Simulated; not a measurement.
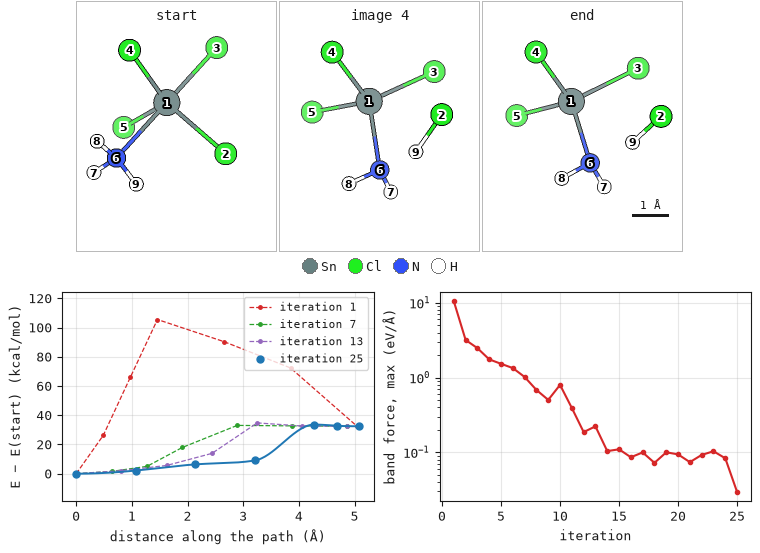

NEB run on SnNH$_{3}$Cl$_{4}$. Images are numbered from 0 (start) to 6 (end). The plot follows the band through its iterations. The picture is a ball-and-stick view, seen from a free direction.

Computed with RKS PBE0-D4/def2-SVP. Set-up: 5 movable images; climbing image; force threshold 0.03 eV/Å; iteration limit 60; starting path through a guess of the saddle point.

**How did the profile develop, and is the result final?**

The result is final at these settings. The band converged in 25 iterations. The largest component of the band force went from 10 to 0.029 eV/Å. The climbing image converged on the top of the path. Its vibrational analysis gives one imaginary mode (157i cm⁻¹), as a transition state must have. The first iteration put the highest image at 105.5 kcal/mol. The energy climbs by 33.7 kcal/mol to image 4 and then falls by 1.2 kcal/mol, so the end point sits at +32.5 kcal/mol.

Cost: 6.1 min on 4 threads of Arm Neoverse V1, with other jobs on the host, peak memory 0.4 GiB.
